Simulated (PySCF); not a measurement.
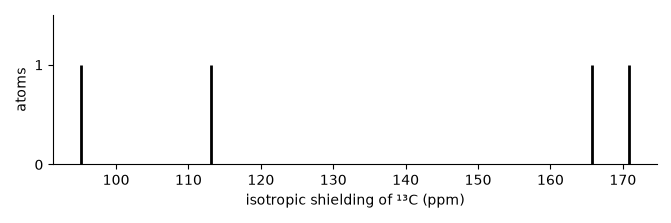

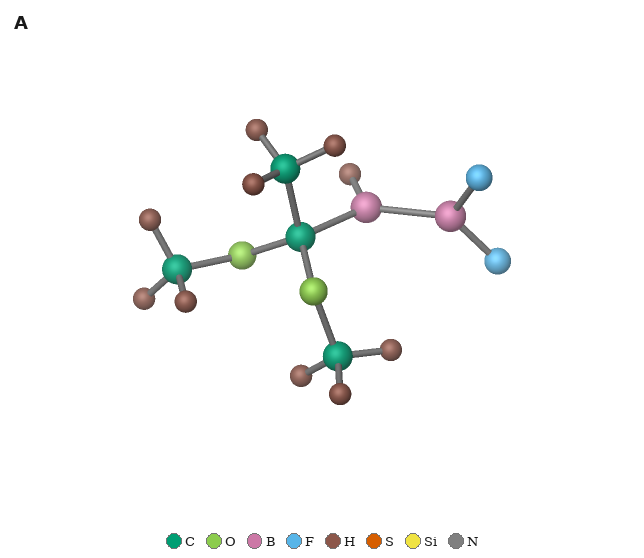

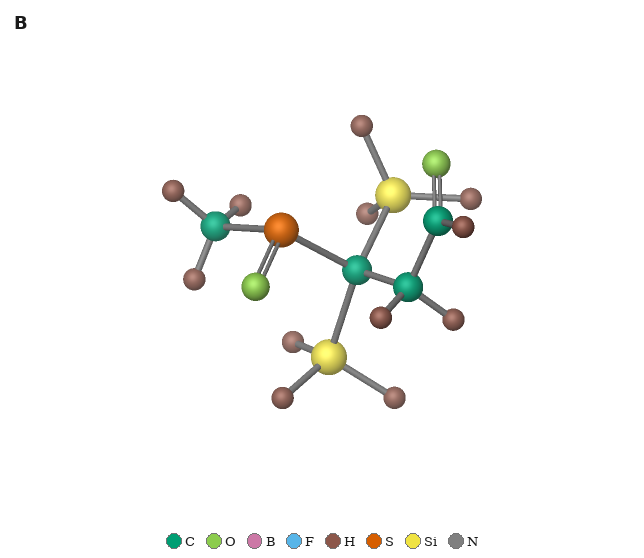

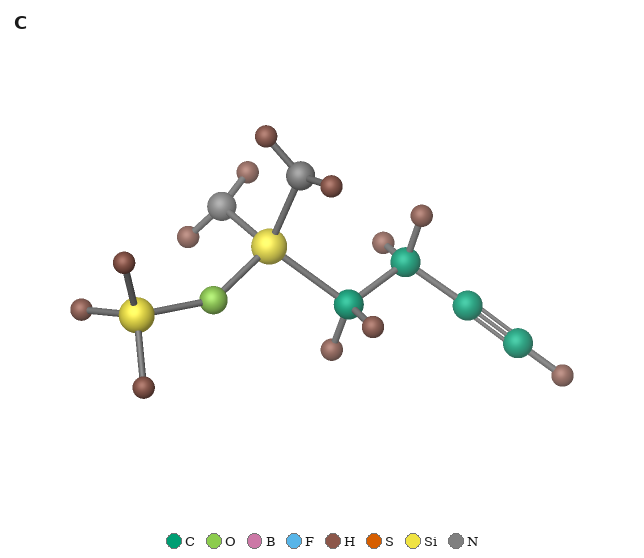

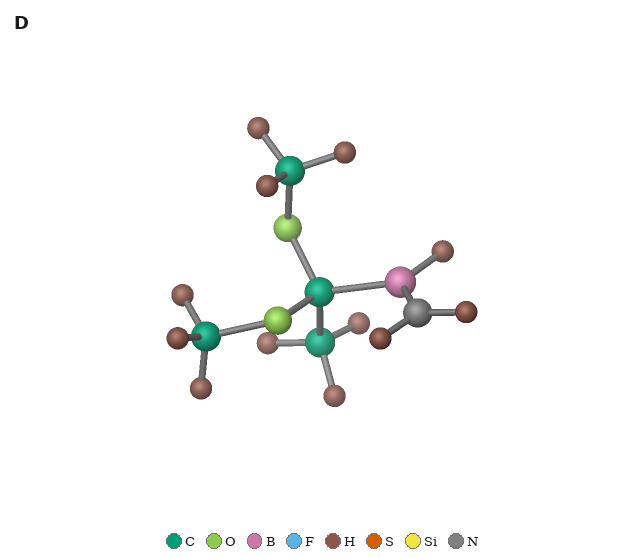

The sticks are computed shieldings of one of the molecules, for one fixed geometry (GFN2-xTB) with near-equal lines merged to their mean. Low shielding means a high chemical shift. Method: GIAO PBE0/pcSseg-1 NMR shielding, non-relativistic, gas phase (PySCF 2.14.0).

> Match the spectrum to a structure.

C, `C#CCC[Si](N)(N)O[SiH3]`. Its 4 C atoms give lines at 95.1, 113.1, 165.7, 170.9 ppm.

The geometry is semi-empirical. Around B, Si such bond lengths and angles can be off by a tenth of an ångström or more and by several degrees, and values that hang on the shape move with them.

Cost: 4 timed runs behind this (PBE0/pcSseg-1 NMR shielding; inputs of 20 to 21 atoms) took 62 s to 1.8 min of wall time each, on one thread of Arm Neoverse N1. The hosts were shared with other jobs.
